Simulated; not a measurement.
## Lv: atomic calculation

- system: a free Lv atom in the configuration [Rn] 5f14 6d10 6f1 7s1 7p4 (high spin).
- method: scalar-relativistic Kohn-Sham, SCAN, spin-polarised, spherical densities, finite nucleus (the in-house radial solver)

**Input file**
```
Z 116
configuration [Rn] 5f14 6d10 7s1 7p4 6f1 7d0 7f0
relativity scalar-relativistic
functional scan,scan
spin polarised
nucleus finite rms 6.1226 fm
c 137.035999084
```

Energies in input and log are in hartree, lengths in bohr (the nuclear radius in fm).

Hardware: 1 CPU thread, shared host.

The run was one of a batch that the task file lists, launched with:
```bash
python <driver script> task.json out
```

**The program's output**
```
1s      1   1.0000       -7798.36319648
2s      1   1.0000       -1619.33147152
2p      1   3.0000       -1182.70781155
3s      1   1.0000        -439.10673083
3p      1   3.0000        -323.03748752
3d      1   5.0000        -257.73072718
4s      1   1.0000        -128.62851417
4p      1   3.0000         -91.11590436
4d      1   5.0000         -66.21046800
4f      1   7.0000         -43.84629766
5s      1   1.0000         -35.07934490
5p      1   3.0000         -22.53428806
5d      1   5.0000         -13.30494159
5f      1   7.0000          -4.96333780
6s      1   1.0000          -7.29392123
6p      1   3.0000          -3.78030624
6d      1   5.0000          -1.28501142
7s      1   1.0000          -1.10078842
7p      1   3.0000          -0.46134926
6f      1   1.0000          -0.01546169
7d      1   0.0000          -0.05766690
7f      1   0.0000          -0.00066432
1s      2   1.0000       -7798.36022561
2s      2   1.0000       -1619.33010932
2p      2   3.0000       -1182.70615540
3s      2   1.0000        -439.10540079
3p      2   3.0000        -323.03640314
3d      2   5.0000        -257.72933933
4s      2   1.0000        -128.62718041
4p      2   3.0000         -91.11472781
4d      2   5.0000         -66.20863778
4f      2   7.0000         -43.84403995
5s      2   1.0000         -35.08166792
5p      2   3.0000         -22.53910170
5d      2   5.0000         -13.30734898
5f      2   7.0000          -4.95953053
6s      2   1.0000          -7.31961115
6p      2   3.0000          -3.81948448
6d      2   5.0000          -1.28394250
7s      2   0.0000          -1.03339416
7p      2   1.0000          -0.36818945
6f      2   0.0000           0.00026194
7d      2   0.0000          -0.04013424
7f      2   0.0000           0.00058771
Etot -51652.11723121923
Ekin 70732.70804336983
Encl -139726.61573344568
Eh 18072.876010429412
Exc -731.0855515727906
err 7.4436421797176825e-06
it 18
```

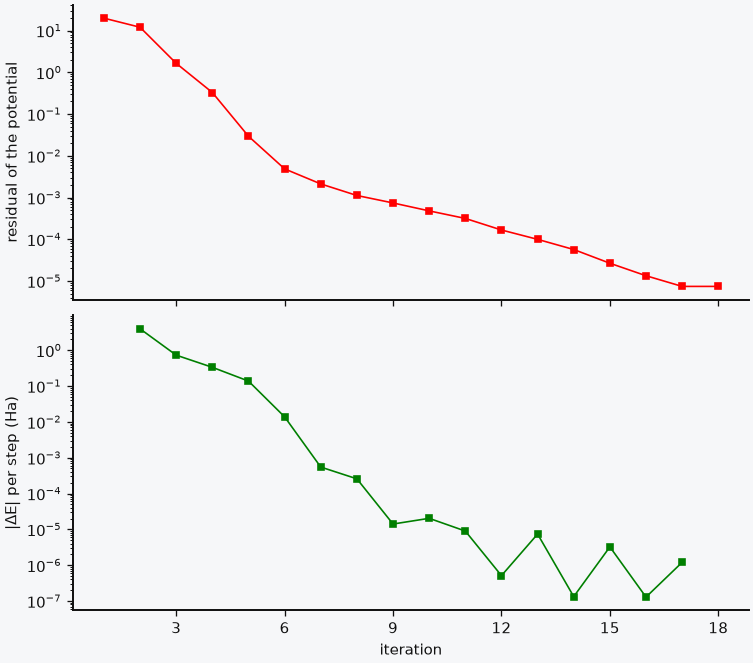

Fig. 1: Convergence: residual of the potential and change of the energy from step to step (the smallest changes aren't drawn) against the iteration. The residual falls almost steadily, with no more than small rises or pauses. It goes from 20 to 7.4×10⁻⁶ in 18 steps.

**Slater integrals of the outer shells (hartree)**

| integral | value |
| --- | --- |
| F0(6f,6f) | 0.0512 |
| F2(6f,6f) | 0.0293 |
| F4(6f,6f) | 0.0198 |
| F6(6f,6f) | 0.0147 |
| F0(6f,7p) | 0.0633 |
| F2(6f,7p) | 0.0032 |
| G2(6f,7p) | 0.0003 |
| G4(6f,7p) | 0.0002 |
| F0(6f,7s) | 0.0633 |
| G3(6f,7s) | 0.0001 |
| F0(6f,6d) | 0.0633 |
| F2(6f,6d) | 0.0010 |
| F4(6f,6d) | 0.0001 |
| G1(6f,6d) | 0.0001 |
| G3(6f,6d) | 0.0001 |
| G5(6f,6d) | 0.0000 |
| F0(6f,7d) | 0.0625 |
| F2(6f,7d) | 0.0140 |
| F4(6f,7d) | 0.0063 |
| G1(6f,7d) | 0.0094 |

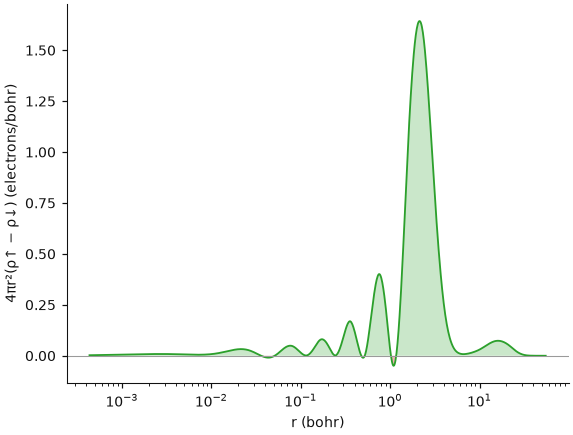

Fig. 2: The radial spin density. The curve integrates to 4 unpaired electrons, held by 6f (+1), 7s (+1) and 7p (+2). Its largest value, 1.64 electrons/bohr, lies near r = 2.1 bohr. Regions of the opposite sign hold 0.0051 electrons in all, from the polarisation of filled shells.

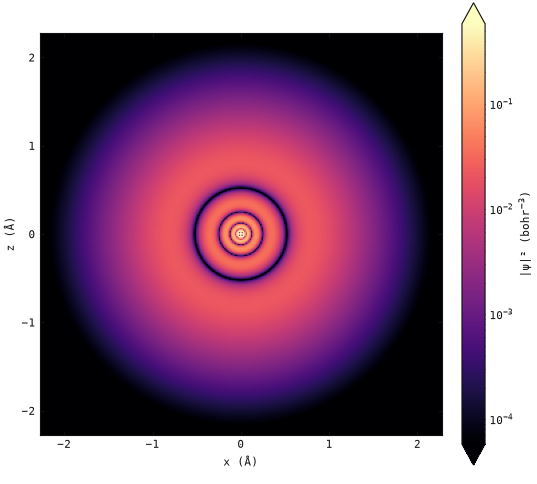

Fig. 3: One occupied orbital of up spin is shown. In the xz plane through the nucleus, the colour gives |ψ|² on a logarithmic scale. (1 bohr = 0.529 Å.) The radial function comes from the spherical calculation and is multiplied by a real spherical harmonic; the overall sign is chosen so that the largest lobe of P(r) is positive; at the scalar-relativistic level it is the large component. It is 7s of up spin. It has no angular node and 6 radial nodes, at r = 0.00920, 0.0414, 0.109, 0.234, 0.471 and 0.988 bohr; only the outer 3 can be made out at this scale. The outermost maximum of P² lies at 1.74 bohr, ⟨r⟩ = 1.96 bohr, 90 % of the charge lies within 2.81 bohr, and the eigenvalue is −30.0 eV, with 1 electron in the shell for this spin.

**Results in brief**

| quantity | value |
| --- | --- |
| outcome | converged |
| total energy | −51652.1172 hartree |
| kinetic energy | 70732.7080 hartree |
| electron–nucleus energy | −139726.6157 hartree |
| Hartree energy | 18072.8760 hartree |
| exchange–correlation energy | −731.085552 hartree |
| radius at density 0.001 e/bohr³ | 4.55 bohr |
| SCF iterations | 18 |
| wall time | 0.66 s |
